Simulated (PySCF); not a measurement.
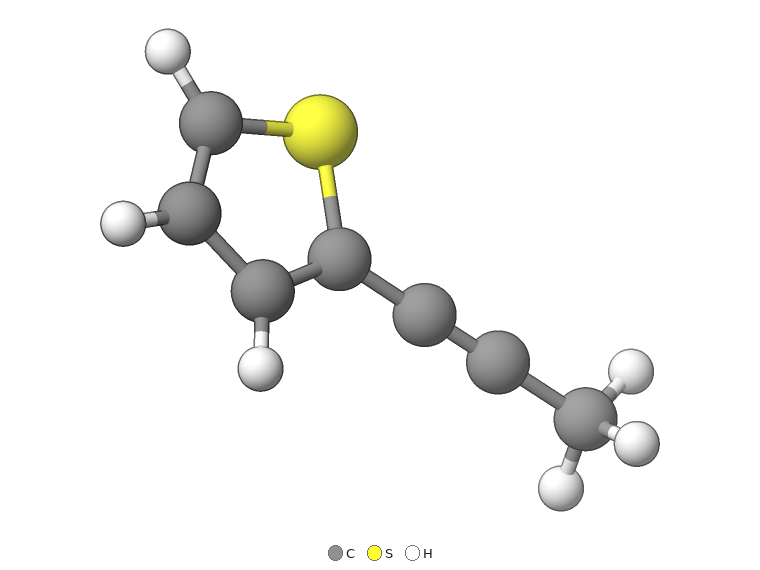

Ball-and-stick drawing of a structure. Every bond is drawn as one stick, whatever its order.

Computed geometry: PBE0-D3(BJ)/def2-SVP optimisation. No frequency run is at hand to confirm it as a minimum.

Give the formula.

C₇H₆S, 14 atoms: 7 carbon, 6 hydrogen and 1 sulfur.

Write the SMILES.

CC#Cc1cccs1

Name functional groups in it.

Among them: alkyne.

The parts below concern this one geometry. Atoms keep their numbers from picture to picture.

### NMR shielding

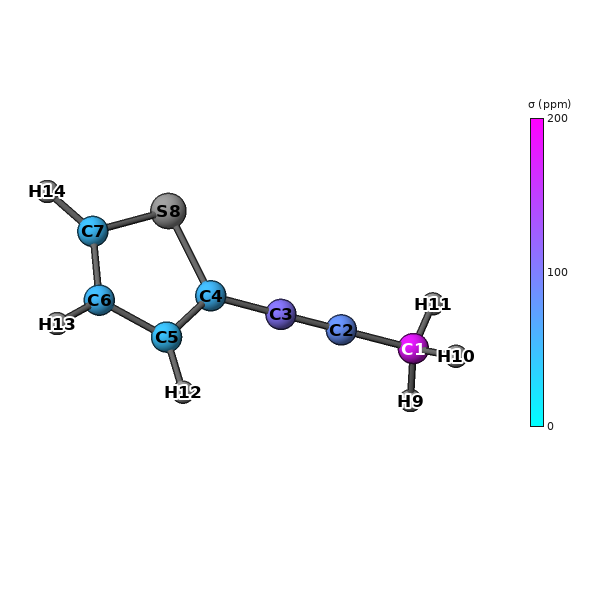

Atoms are coloured by their isotropic NMR shieldings (C only, the others grey). No frequency run is at hand to confirm it as a minimum. Method: GIAO PBE0/pcSseg-1 NMR shielding, non-relativistic, IEF-PCM benzene (PySCF 2.14.0).

List the isotropic NMR shieldings of the C atoms.

```csv
atom,σ (ppm)
C1,179.0
C2,83.2
C3,106.9
C4,52.4
C5,46.7
C6,52.8
C7,49.8
```

### Quadrupole coupling

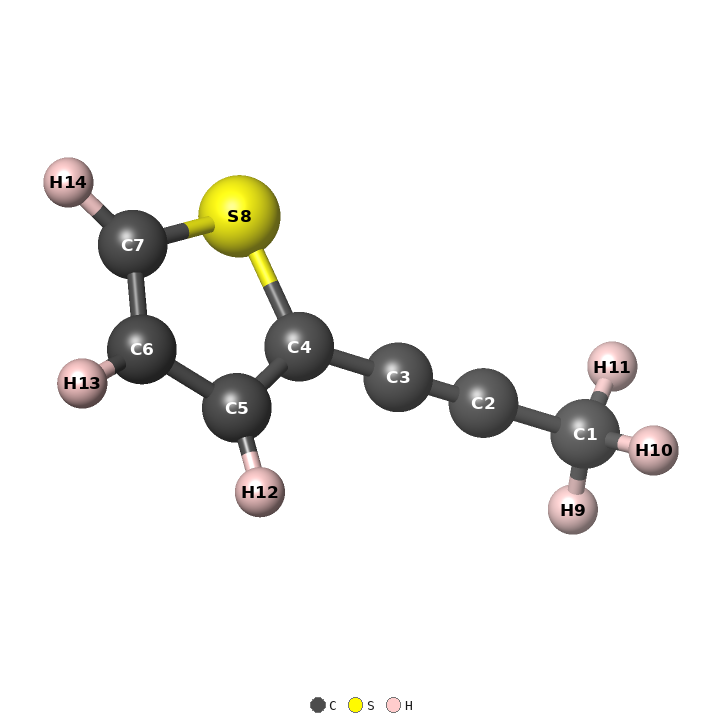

No frequency run is at hand to confirm it as a minimum. Electric field gradients from the ground-state density, PBE0/pcSseg-1 in benzene (IEF-PCM) (PySCF 2.14.0), non-relativistic apart from any core potentials.

Give the largest field-gradient component, the quadrupole coupling constant and the asymmetry for 33S at S8 (Q = −67.81 mb), 2H at H9 (Q = 2.86 mb), 2H at H10 (Q = 2.86 mb).

| atom | V_zz (a.u.) | e²qQ/h (MHz) | η |
| --- | --- | --- | --- |
| S8 | 1.859 | −29.6 | 0.58 |
| H9 | 0.287 | 0.193 | 0.03 |
| H10 | 0.287 | 0.193 | 0.03 |

### Ring current

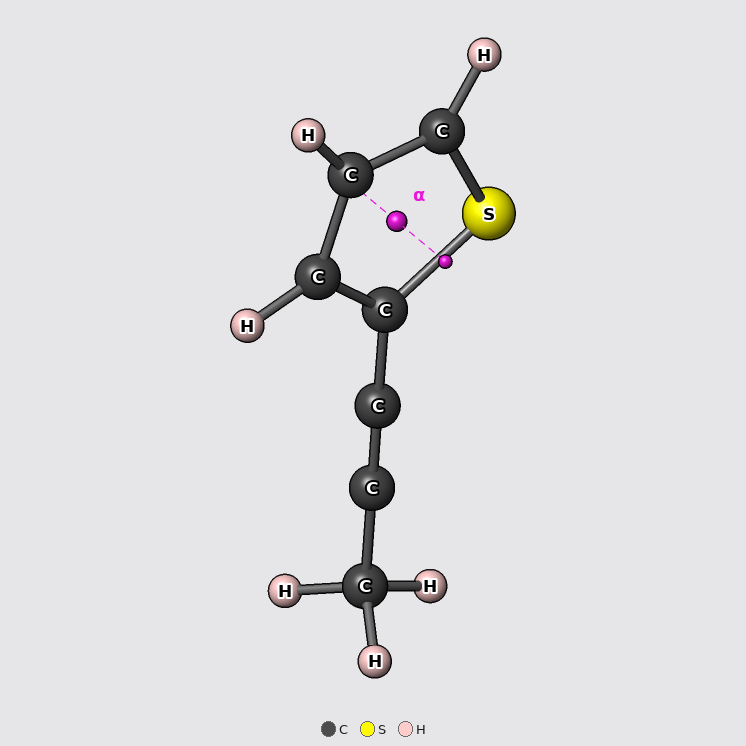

The small points mark where nucleus-independent chemical shifts (NICS) were computed: at the centre of each lettered ring and 1 Å above and below it. No frequency run is at hand to confirm it as a minimum. Level of theory: GIAO PBE0/pcSseg-1 NMR shielding, non-relativistic, IEF-PCM benzene (PySCF 2.14.0).

Give NICS(0), NICS(1) and the out-of-plane component NICS(1)zz for each ring (means of the two sides).

```tsv
ring	members	NICS(0)	NICS(1)	NICS(1)zz
α	C4S	−13.0	−11.3	−25.9
```

Values in ppm.

What do the values say about the ring currents?

Ring α: diatropic, as in an aromatic ring. NICS is one index among several.

Wall time of the runs with 14 atoms in the input: PBE0/pcSseg-1 NMR shielding, 63 s; PBE0-D3(BJ)/def2-SVP geometry optimisation, 1.8 min. They ran on one thread (processor not recorded). Each time covers all that its run computed.
